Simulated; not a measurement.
# Electron bands of 1T-BiSI bilayer

1T-BiSI bilayer, a = 4.059 Å in the plane. These bands were taken from a PBEsol calculation by the program (a plane-wave cutoff of 420 eV and 12 × 12 × 1 k-points). Zero is the top of the valence band.

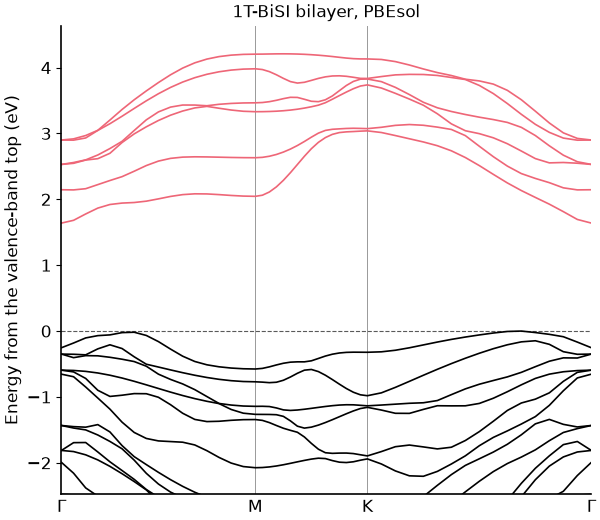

On the lines shown, the highest filled state is between Γ and K (about 31 % of the way from Γ), the lowest empty one at Γ. The gap between them is 1.64 eV and indirect; the smallest vertical gap is 1.86 eV, between Γ and K (about 6 % of the way from Γ). PBEsol as a rule gives too small a gap, so the measured one is probably larger. Spin–orbit coupling is left out.

Measured cost: 17 s on 4 threads of Intel Xeon 6975P-C (Granite Rapids), shared host (SCF, bands and DOS, PBEsol-D3(BJ), BiSI, 6 atoms, k-mesh 12×12×1, cutoff 420 eV).
